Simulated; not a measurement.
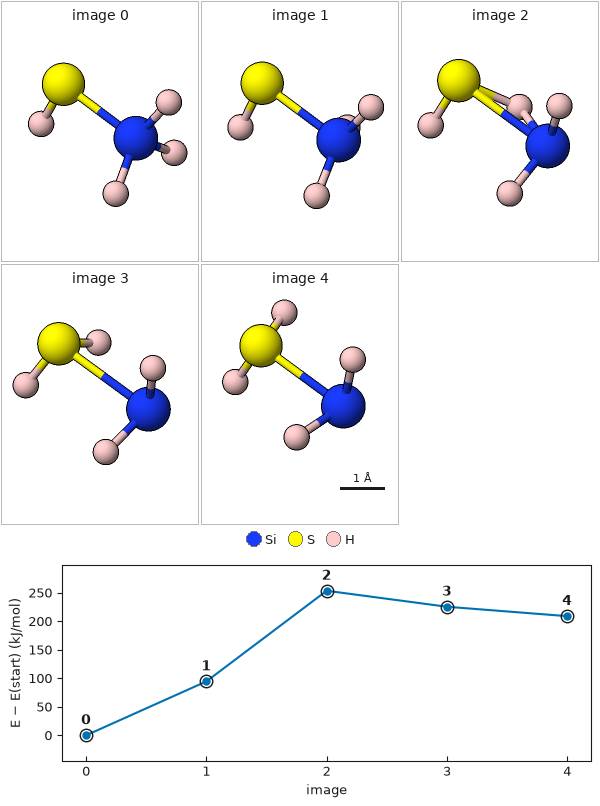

A nudged-elastic-band calculation for SiH4S. Images are numbered from 0 (start) to 4 (end). Style: ball-and-stick. Shown at a tilt.

Method: RKS B3LYP-D4/def2-SVPD. Settings: 3 movable images; climbing image.

What happens along the path, and what is the barrier?

The energy climbs by 253.5 kJ/mol to image 2 and then falls by 44.5 kJ/mol, so the end point sits at +209.0 kJ/mol. A hydrogen atom shifts from one atom to another. Breaking: H–Si (1.48 → 2.99 Å). Forming: H–S (3.02 → 1.35 Å). The band converged in 13 iterations. The largest component of the band force went from 3.1 to 0.02 eV/Å. The climbing image converged on the top of the path. Its curvatures weren't checked. The largest force component is 0.41 eV/Å at the start and 0.37 eV/Å at the end; unless such forces sit on atoms held in place, that end is no minimum, and the barrier measured from it can be far off.

Timing: the run behind this (6 atoms in its input) needed 67 s of wall time on 2 threads of Arm Neoverse V2. Command: `dft run in.yaml --threads 2 --pin off --events-out ev --progress --plain --max-ram 4352MiB`. The host was shared with other jobs. The program was a development build.
